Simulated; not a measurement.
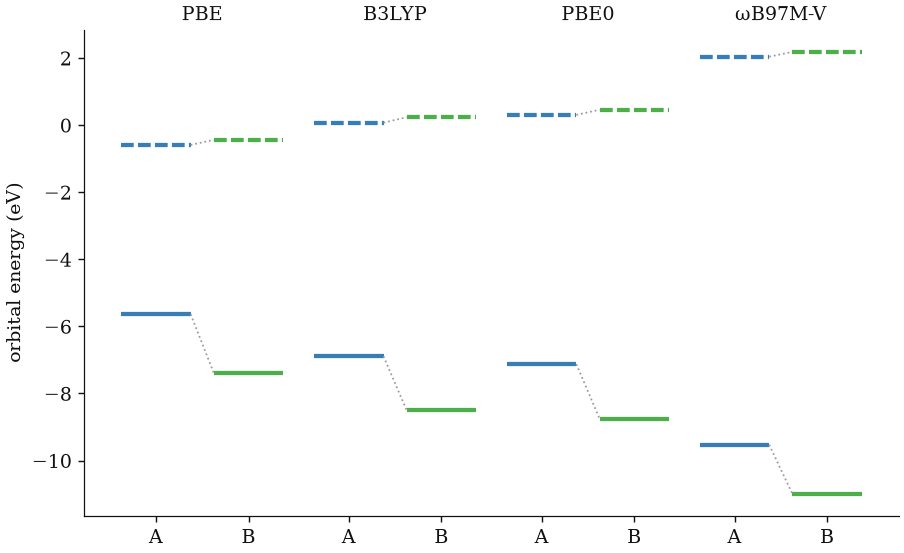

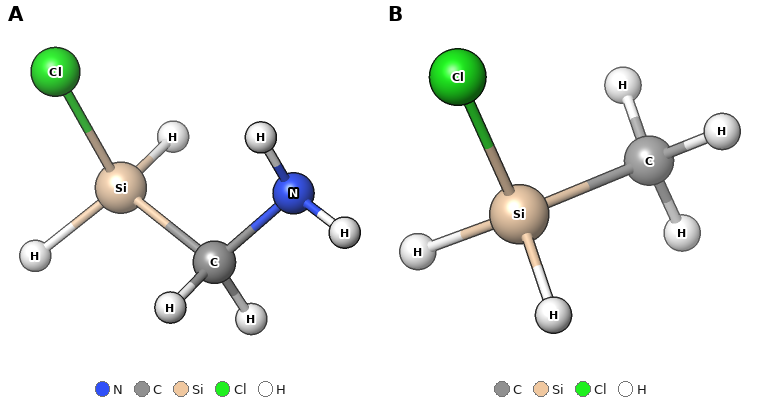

One change: A, CH₆ClNSi (SMILES NC[SiH2]Cl), becomes B, CH₅ClSi (SMILES C[SiH2]Cl). NH₂ on C is replaced by H. HOMO (solid) and LUMO (dashed) computed in def2-TZVPP at PBE0-D4/def2-TZVP geometries, both minima by their frequencies, gas phase. Empty levels above zero depend strongly on the basis.

What does the change do to HOMO and LUMO?

PBE: the HOMO falls by 1.75 eV, the LUMO rises by 0.15 eV, and the separation goes from 5.05 to 6.95 eV. B3LYP: the HOMO falls by 1.61 eV, the LUMO rises by 0.16 eV, and the separation goes from 6.96 to 8.74 eV. PBE0: the HOMO falls by 1.62 eV, the LUMO rises by 0.15 eV, and the separation goes from 7.43 to 9.21 eV. ωB97M-V: the HOMO falls by 1.46 eV, the LUMO rises by 0.14 eV, and the separation goes from 11.57 to 13.17 eV.

Do the functionals agree on the effect?

They agree on the direction for both levels; the HOMO shift lies between −1.75 and −1.46 eV and the LUMO shift between 0.14 and 0.16 eV, while the separations themselves differ by up to 6.5 eV between functionals.

Note: one conformer of each flexible molecule.
